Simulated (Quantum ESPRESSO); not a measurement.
**Run report: GdO, projected density-of-states run (part 1 of 2)**

- system: GdO (Pm-3m, 2 atoms in the cell)
- method: Kohn-Sham DFT of a periodic cell, PBEsol, DFT+U, SSSP 1.3 efficiency PBE, spin-polarised (Quantum ESPRESSO 7.5)

The structure was built on a prototype by a generator; it need not be a known phase.

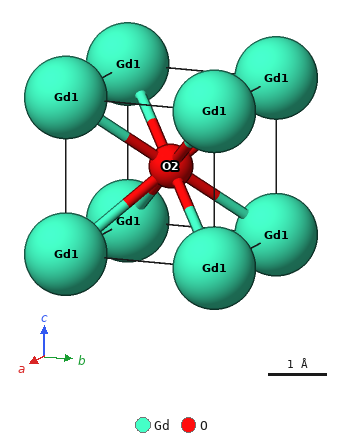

**Figure 1.** The input geometry (ball-and-stick view of the cell of the calculation, seen slightly off an axis; atoms are numbered from 1 in the order of the input).

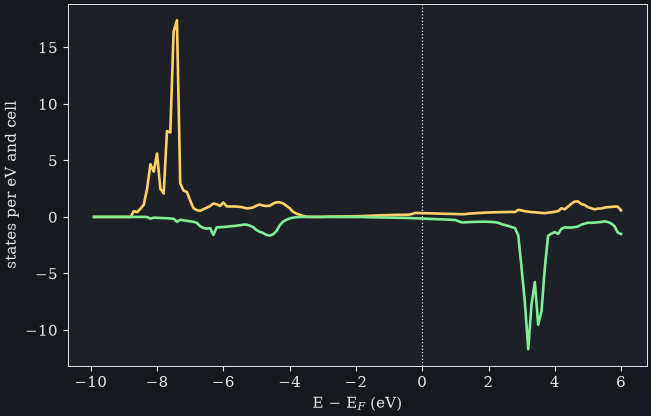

**Figure 2.** Density of states from the levels on the mesh of the run, whose fine structure reflects that mesh, with energies from the Fermi level of the run (spin down drawn downwards). At the top of the window the curve may fall because the computed bands end.

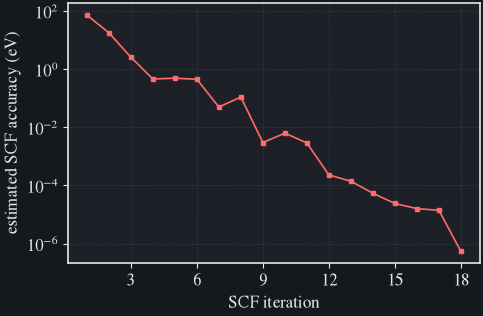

**Figure 3.** Convergence of the self-consistent field: estimated SCF accuracy against the iteration. The field takes 18 iterations in all.

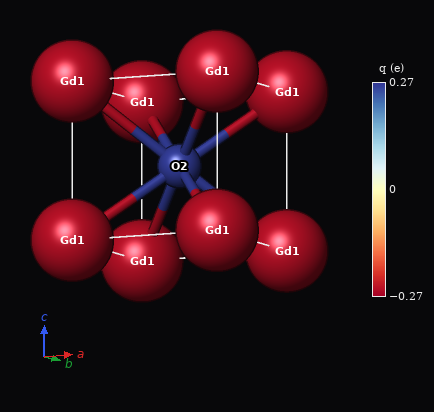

**Figure 4.** Löwdin charges, as the colour of each atom (ball-and-stick view of the cell of the calculation, seen at an oblique angle; atoms are numbered from 1 in the order of the input). By element: Gd −0.25 and O +0.26 e.

These pictures come from the run below.

## Input
```
&CONTROL
  calculation = 'scf'
  prefix = 'pwscf'
  outdir = './tmp'
  pseudo_dir = './pseudo'
  tprnfor = .true.
  disk_io = 'low'
/
&SYSTEM
  ibrav = 0
  nat = 2
  ntyp = 2
  ecutwfc = 55
  ecutrho = 440
  nbnd = 22
  input_dft = 'pbesol'
  occupations = 'smearing'
  smearing = 'gaussian'
  degauss = 0.00367493
  nspin = 2
  starting_magnetization(1) = 0.3889
  starting_magnetization(2) = 0
  nosym = .true.
/
&ELECTRONS
  conv_thr = 5d-07
  electron_maxstep = 100
  mixing_beta = 0.3
  mixing_ndim = 12
  startingpot = 'file'
  mixing_fixed_ns = 5
/
ATOMIC_SPECIES
Gd   157.2500 Gd.paw.z_18.atompaw.wentzcovitch.v1.2.upf
O     15.9990 O.pbe-n-kjpaw_psl.0.1.UPF
CELL_PARAMETERS angstrom
   2.8018137600    0.0000000000    0.0000000000
   0.0000000000    2.8018137600    0.0000000000
   0.0000000000    0.0000000000    2.8018137600
ATOMIC_POSITIONS crystal
Gd     0.0000000000    0.0000000000    0.0000000000
O      0.5000000000    0.5000000000    0.5000000000
K_POINTS automatic
3 3 3 0 0 0
HUBBARD {ortho-atomic}
U Gd-4f 6.0
```

## File nscf.in
```
&CONTROL
  calculation = 'nscf'
  prefix = 'pwscf'
  outdir = './tmp'
  pseudo_dir = './pseudo'
  disk_io = 'low'
/
&SYSTEM
  ibrav = 0
  nat = 2
  ntyp = 2
  ecutwfc = 55
  ecutrho = 440
  nbnd = 22
  input_dft = 'pbesol'
  occupations = 'tetrahedra_opt'
  nspin = 2
  starting_magnetization(1) = 0.3889
  starting_magnetization(2) = 0
  nosym = .true.
/
&ELECTRONS
  conv_thr = 1d-08
  electron_maxstep = 100
  mixing_beta = 0.3
  mixing_ndim = 12
  startingpot = 'file'
  mixing_fixed_ns = 5
/
ATOMIC_SPECIES
Gd   157.2500 Gd.paw.z_18.atompaw.wentzcovitch.v1.2.upf
O     15.9990 O.pbe-n-kjpaw_psl.0.1.UPF
CELL_PARAMETERS angstrom
   2.8018137600    0.0000000000    0.0000000000
   0.0000000000    2.8018137600    0.0000000000
   0.0000000000    0.0000000000    2.8018137600
ATOMIC_POSITIONS crystal
Gd     0.0000000000    0.0000000000    0.0000000000
O      0.5000000000    0.5000000000    0.5000000000
K_POINTS automatic
5 5 5 0 0 0
HUBBARD {ortho-atomic}
U Gd-4f 6.0
```

## File projwfc.in
```
&PROJWFC
  prefix = 'pwscf'
  outdir = './tmp'
  filpdos = 'p'
  Emin = 9
  Emax = 34
  DeltaE = 0.05
/
```

## File start.in
```
&CONTROL
  calculation = 'scf'
  prefix = 'pwscf'
  outdir = './tmp'
  pseudo_dir = './pseudo'
  disk_io = 'nowf'
/
&SYSTEM
  ibrav = 0
  nat = 2
  ntyp = 2
  ecutwfc = 55
  ecutrho = 440
  nbnd = 22
  input_dft = 'pbesol'
  occupations = 'smearing'
  smearing = 'gaussian'
  degauss = 0.00367493
  nspin = 2
  starting_magnetization(1) = 0.3889
  starting_magnetization(2) = 0
  nosym = .true.
/
&ELECTRONS
  conv_thr = 5d-07
  electron_maxstep = 1
  mixing_beta = 0.3
  mixing_ndim = 12
  scf_must_converge = .false.
/
ATOMIC_SPECIES
Gd   157.2500 Gd.paw.z_18.atompaw.wentzcovitch.v1.2.upf
O     15.9990 O.pbe-n-kjpaw_psl.0.1.UPF
CELL_PARAMETERS angstrom
   2.8018137600    0.0000000000    0.0000000000
   0.0000000000    2.8018137600    0.0000000000
   0.0000000000    0.0000000000    2.8018137600
ATOMIC_POSITIONS crystal
Gd     0.0000000000    0.0000000000    0.0000000000
O      0.5000000000    0.5000000000    0.5000000000
K_POINTS automatic
3 3 3 0 0 0
HUBBARD {ortho-atomic}
U Gd-4f 6.0
```

Command:
```bash
OMP_NUM_THREADS=1 pw.x -in start.in > start.out
cp occup.txt tmp/pwscf.save/occup.txt
OMP_NUM_THREADS=1 pw.x -in pw.in > pw.out
OMP_NUM_THREADS=1 pw.x -in nscf.in > nscf.out
OMP_NUM_THREADS=1 projwfc.x -in projwfc.in > projwfc.out
```

## Output
```
This program is part of the open-source Quantum ESPRESSO suite
     for quantum simulation of materials; please cite
         "P. Giannozzi et al., J. Phys.:Condens. Matter 21 395502 (2009);
         "P. Giannozzi et al., J. Phys.:Condens. Matter 29 465901 (2017);
         "P. Giannozzi et al., J. Chem. Phys. 152 154105 (2020);
          URL
     in publications or presentations arising from this work. More details at

     file Gd.paw.z_18.atompaw.wentzcovitch.v1.2.upf: wavefunction(s)  6S 0P 5D 0D 4F 0F renormalized
     file O.pbe-n-kjpaw_psl.0.1.UPF: wavefunction(s)  2P renormalized

     IMPORTANT: XC functional enforced from input :
     Exchange-correlation= PBESOL
                           (   1   4  10   8   0   0   0)
     Any further DFT definition will be discarded
     Please, verify this is what you really want

     G-vector sticks info
     --------------------
     sticks:   dense  smooth     PW     G-vecs:    dense   smooth      PW
     Sum         973     489    145                23031     8217    1357

     Using Slab Decomposition

     bravais-lattice index     =            0
     lattice parameter (alat)  =       5.2947  a.u.
     unit-cell volume          =     148.4275 (a.u.)^3
     number of atoms/cell      =            2
     number of atomic types    =            2
     number of electrons       =        24.00
     number of Kohn-Sham states=           22
     kinetic-energy cutoff     =      55.0000  Ry
     charge density cutoff     =     440.0000  Ry
     scf convergence threshold =      5.0E-07
     mixing beta               =       0.3000
     number of iterations used =           12  plain     mixing
     Exchange-correlation= PBESOL
                           (   1   4  10   8   0   0   0)
     Hubbard projectors: ortho-atomic
     Hubbard parameters of DFT+U (Dudarev formulation) in eV:
     U(Gd-4f) =  6.0000

     Internal variables: lda_plus_u =T, lda_plus_u_kind = 0

     Internal variables: orbital_resolved =F, hub_pot_fix =F, apply_U = F

     celldm(1)=   5.294661  celldm(2)=   0.000000  celldm(3)=   0.000000
     celldm(4)=   0.000000  celldm(5)=   0.000000  celldm(6)=   0.000000

     crystal axes: (cart. coord. in units of alat)
               a(1) = (   1.000000   0.000000   0.000000 )
               a(2) = (   0.000000   1.000000   0.000000 )
               a(3) = (   0.000000   0.000000   1.000000 )

     reciprocal axes: (cart. coord. in units 2 pi/alat)
               b(1) = (  1.000000  0.000000  0.000000 )
               b(2) = (  0.000000  1.000000  0.000000 )
               b(3) = (  0.000000  0.000000  1.000000 )

     PseudoPot. # 1 for Gd read from file:
     Gd.paw.z_18.atompaw.wentzcovitch.v1.2.upf
     Pseudo is Projector augmented-wave + core cor, Zval = 18.0
     Generated using ATOMPAW code
     Shape of augmentation charge: BESSEL
     Using radial grid of 1110 points,  8 beta functions with:
                l(1) =   0
                l(2) =   0
                l(3) =   1
                l(4) =   1
                l(5) =   2
                l(6) =   2
                l(7) =   3
                l(8) =   3
     Q(r) pseudized with 0 coefficients

     PseudoPot. # 2 for O  read from file:
     O.pbe-n-kjpaw_psl.0.1.UPF
     Pseudo is Projector augmented-wave + core cor, Zval =  6.0
     Generated using "atomic" code by A. Dal Corso  v.5.0.99 svn rev. 10869
     Shape of augmentation charge: BESSEL
     Using radial grid of 1095 points,  4 beta functions with:
                l(1) =   0
                l(2) =   0
                l(3) =   1
                l(4) =   1
     Q(r) pseudized with 0 coefficients

     atomic species   valence    mass     pseudopotential
     Gd               18.00   157.25000     Gd( 1.00)
     O                 6.00    15.99900     O ( 1.00)

     Starting magnetic structure
     atomic species   magnetization
     Gd              0.389
     O               0.000

     No symmetry found

   Cartesian axes

     site n.     atom                  positions (alat units)
         1        Gd     tau(   1) = (   0.0000000   0.0000000   0.0000000  )
         2        O      tau(   2) = (   0.5000000   0.5000000   0.5000000  )

     number of k points=    14  Gaussian smearing, width (Ry)=  0.0037
                       cart. coord. in units 2pi/alat
        k(    1) = (   0.0000000   0.0000000   0.0000000), wk =   0.0370370
        k(    2) = (   0.0000000   0.0000000   0.3333333), wk =   0.0740741
        k(    3) = (   0.0000000   0.3333333   0.0000000), wk =   0.0740741
        k(    4) = (   0.0000000   0.3333333   0.3333333), wk =   0.0740741
        k(    5) = (   0.0000000   0.3333333  -0.3333333), wk =   0.0740741
        k(    6) = (   0.3333333   0.0000000   0.0000000), wk =   0.0740741
        k(    7) = (   0.3333333   0.0000000   0.3333333), wk =   0.0740741
        k(    8) = (   0.3333333   0.0000000  -0.3333333), wk =   0.0740741
        k(    9) = (   0.3333333   0.3333333   0.0000000), wk =   0.0740741
        k(   10) = (   0.3333333   0.3333333   0.3333333), wk =   0.0740741
        k(   11) = (   0.3333333   0.3333333  -0.3333333), wk =   0.0740741
        k(   12) = (   0.3333333  -0.3333333   0.0000000), wk =   0.0740741
        k(   13) = (   0.3333333  -0.3333333   0.3333333), wk =   0.0740741
        k(   14) = (   0.3333333  -0.3333333  -0.3333333), wk =   0.0740741

     Dense  grid:    23031 G-vectors     FFT dimensions: (  36,  36,  36)

     Smooth grid:     8217 G-vectors     FFT dimensions: (  25,  25,  25)

     Generating pointlists ...
     new r_m :   0.3572 (alat units)  1.8914 (a.u.) for type    1
     new r_m :   0.3572 (alat units)  1.8914 (a.u.) for type    2

     The initial density is read from file :
     ./tmp/pwscf.save/charge-density

     Number of Hubbard iterations with fixed ns =  5

     STARTING HUBBARD OCCUPATIONS:

     =================== HUBBARD OCCUPATIONS ===================
     ------------------------ ATOM    1 ------------------------
     Tr[ns(  1)] (up, down, total) =   7.00000  0.00000  7.00000
     Atomic magnetic moment for atom   1 =   7.00000
     SPIN  1
     eigenvalues:
       1.000  1.000  1.000  1.000  1.000  1.000  1.000
     eigenvectors (columns):
       1.000  0.000  0.000  0.000  0.000  0.000  0.000
       0.000  1.000  0.000  0.000  0.000  0.000  0.000
       0.000  0.000  1.000  0.000  0.000  0.000  0.000
       0.000  0.000  0.000  1.000  0.000  0.000  0.000
       0.000  0.000  0.000  0.000  1.000  0.000  0.000
       0.000  0.000  0.000  0.000  0.000  1.000  0.000
       0.000  0.000  0.000  0.000  0.000  0.000  1.000
     occupation matrix ns (before diag.):
       1.000  0.000  0.000  0.000  0.000  0.000  0.000
       0.000  1.000  0.000  0.000  0.000  0.000  0.000
       0.000  0.000  1.000  0.000  0.000  0.000  0.000
       0.000  0.000  0.000  1.000  0.000  0.000  0.000
       0.000  0.000  0.000  0.000  1.000  0.000  0.000
       0.000  0.000  0.000  0.000  0.000  1.000  0.000
       0.000  0.000  0.000  0.000  0.000  0.000  1.000
     SPIN  2
     eigenvalues:
       0.000  0.000  0.000  0.000  0.000  0.000  0.000
     eigenvectors (columns):
       1.000  0.000  0.000  0.000  0.000  0.000  0.000
       0.000  1.000  0.000  0.000  0.000  0.000  0.000
       0.000  0.000  1.000  0.000  0.000  0.000  0.000
       0.000  0.000  0.000  1.000  0.000  0.000  0.000
       0.000  0.000  0.000  0.000  1.000  0.000  0.000
       0.000  0.000  0.000  0.000  0.000  1.000  0.000
       0.000  0.000  0.000  0.000  0.000  0.000  1.000
     occupation matrix ns (before diag.):
       0.000  0.000  0.000  0.000  0.000  0.000  0.000
       0.000  0.000  0.000  0.000  0.000  0.000  0.000
       0.000  0.000  0.000  0.000  0.000  0.000  0.000
       0.000  0.000  0.000  0.000  0.000  0.000  0.000
       0.000  0.000  0.000  0.000  0.000  0.000  0.000
       0.000  0.000  0.000  0.000  0.000  0.000  0.000
       0.000  0.000  0.000  0.000  0.000  0.000  0.000

     Number of occupied Hubbard levels =    7.0000

     Atomic wfc used for Hubbard projectors are orthogonalized

     Starting wfcs are   36 randomized atomic wfcs

     Self-consistent Calculation

     iteration #  1     ecut=    55.00 Ry     beta= 0.30
     Davidson diagonalization with overlap
     c_bands:  1 eigenvalues not converged
     c_bands:  1 eigenvalues not converged
     c_bands:  1 eigenvalues not converged
     c_bands:  1 eigenvalues not converged
     c_bands:  1 eigenvalues not converged
     c_bands:  1 eigenvalues not converged
     c_bands:  1 eigenvalues not converged
     c_bands:  1 eigenvalues not converged
     c_bands:  1 eigenvalues not converged
     c_bands:  1 eigenvalues not converged
     c_bands:  1 eigenvalues not converged
     c_bands:  1 eigenvalues not converged
     c_bands:  1 eigenvalues not converged
     ethr =  1.00E-05,  avg # of iterations = 18.2

     =================== HUBBARD OCCUPATIONS ===================
     ------------------------ ATOM    1 ------------------------
     Tr[ns(  1)] (up, down, total) =   6.77276  1.67291  8.44567
     Atomic magnetic moment for atom   1 =   5.09985
     SPIN  1
     eigenvalues:
       0.951  0.951  0.951  0.951  0.989  0.989  0.989
     eigenvectors (columns):
       0.998 -0.001  0.037 -0.041  0.000  0.000  0.000
       0.023 -0.038 -0.611 -0.001 -0.491  0.424  0.452
      -0.002 -0.611  0.038  0.000  0.612  0.243  0.437
       0.000 -0.000  0.000 -0.000 -0.121 -0.786  0.606
       0.041 -0.000  0.001  0.999 -0.000  0.000  0.000
      -0.029  0.049  0.788  0.001 -0.380  0.328  0.350
      -0.002 -0.789  0.049  0.000 -0.474 -0.188 -0.339
     occupation matrix ns (before diag.):
       0.951 -0.000  0.000 -0.000 -0.000  0.000 -0.000
      -0.000  0.975  0.000  0.000  0.000  0.018 -0.000
       0.000  0.000  0.975  0.000 -0.000  0.000 -0.018
      -0.000  0.000  0.000  0.989  0.000  0.000 -0.000
      -0.000  0.000 -0.000  0.000  0.951  0.000  0.000
       0.000  0.018  0.000  0.000  0.000  0.965  0.000
      -0.000 -0.000 -0.018 -0.000  0.000  0.000  0.965
     SPIN  2
     eigenvalues:
       0.112  0.121  0.123  0.309  0.318  0.341  0.350
     eigenvectors (columns):
      -0.034 -0.021 -0.021 -0.003 -0.042 -0.947 -0.316
      -0.041  0.595 -0.529  0.448 -0.403  0.004  0.038
      -0.565  0.327  0.406 -0.027  0.032 -0.199  0.606
       0.673  0.515  0.529  0.002 -0.002 -0.041 -0.019
      -0.001 -0.001 -0.002  0.668  0.744 -0.029 -0.018
      -0.030  0.452 -0.400 -0.593  0.530 -0.002 -0.059
       0.474 -0.263 -0.339 -0.033  0.037 -0.248  0.726
     occupation matrix ns (before diag.):
       0.341 -0.000 -0.003  0.010  0.001  0.001 -0.001
      -0.000  0.192 -0.000 -0.000 -0.003 -0.092  0.001
      -0.003 -0.000  0.211  0.003  0.000 -0.002  0.114
       0.010 -0.000  0.003  0.118  0.000 -0.000 -0.004
       0.001 -0.003  0.000  0.000  0.314  0.003 -0.000
       0.001 -0.092 -0.002 -0.000  0.003  0.243 -0.002
      -0.001  0.001  0.114 -0.004 -0.000 -0.002  0.254

     Number of occupied Hubbard levels =    8.4457

     RESET ns to initial values (iter <= mixing_fixed_ns)

     total energy              =    -715.26062262 Ry
     estimated scf accuracy    <       5.39419045 Ry

     total magnetization       =     5.50 Bohr mag/cell
     absolute magnetization    =     5.72 Bohr mag/cell

     iteration #  2     ecut=    55.00 Ry     beta= 0.30
     Davidson diagonalization with overlap
     ethr =  1.00E-02,  avg # of iterations =  2.0

     RESET ns to initial values (iter <= mixing_fixed_ns)

     total energy              =    -717.61146415 Ry
     estimated scf accuracy    <       1.31568058 Ry

     total magnetization       =     7.41 Bohr mag/cell
     absolute magnetization    =     7.41 Bohr mag/cell

     iteration #  3     ecut=    55.00 Ry     beta= 0.30
     Davidson diagonalization with overlap
     ethr =  5.48E-03,  avg # of iterations =  1.0

     RESET ns to initial values (iter <= mixing_fixed_ns)

     total energy              =    -717.66616234 Ry
     estimated scf accuracy    <       0.19176378 Ry

     total magnetization       =     7.41 Bohr mag/cell
     absolute magnetization    =     7.45 Bohr mag/cell

     iteration #  4     ecut=    55.00 Ry     beta= 0.30
     Davidson diagonalization with overlap
     ethr =  7.99E-04,  avg # of iterations =  1.5

     RESET ns to initial values (iter <= mixing_fixed_ns)

     total energy              =    -717.68632484 Ry
     estimated scf accuracy    <       0.03393088 Ry

     total magnetization       =     7.41 Bohr mag/cell
     absolute magnetization    =     7.47 Bohr mag/cell

     iteration #  5     ecut=    55.00 Ry     beta= 0.30
     Davidson diagonalization with overlap
     ethr =  1.41E-04,  avg # of iterations =  1.5

     RESET ns to initial values (iter <= mixing_fixed_ns)

     total energy              =    -717.65632719 Ry
     estimated scf accuracy    <       0.03601304 Ry

     total magnetization       =     7.41 Bohr mag/cell
     absolute magnetization    =     7.47 Bohr mag/cell

     iteration #  6     ecut=    55.00 Ry     beta= 0.30
     Davidson diagonalization with overlap
     ethr =  1.41E-04,  avg # of iterations =  2.7

     total energy              =    -717.67360775 Ry
     estimated scf accuracy    <       0.03275186 Ry

     total magnetization       =     7.41 Bohr mag/cell
     absolute magnetization    =     7.46 Bohr mag/cell

     iteration #  7     ecut=    55.00 Ry     beta= 0.30
     Davidson diagonalization with overlap
     ethr =  1.36E-04,  avg # of iterations =  1.5

     total energy              =    -717.67591035 Ry
     estimated scf accuracy    <       0.00370189 Ry

     total magnetization       =     7.41 Bohr mag/cell
     absolute magnetization    =     7.46 Bohr mag/cell
```

Time and hardware: the Quantum ESPRESSO run behind this (2 atoms in its input) needed 1.7 min (wall time) on one thread of Arm Neoverse V1. The host was shared, so the time is rough.
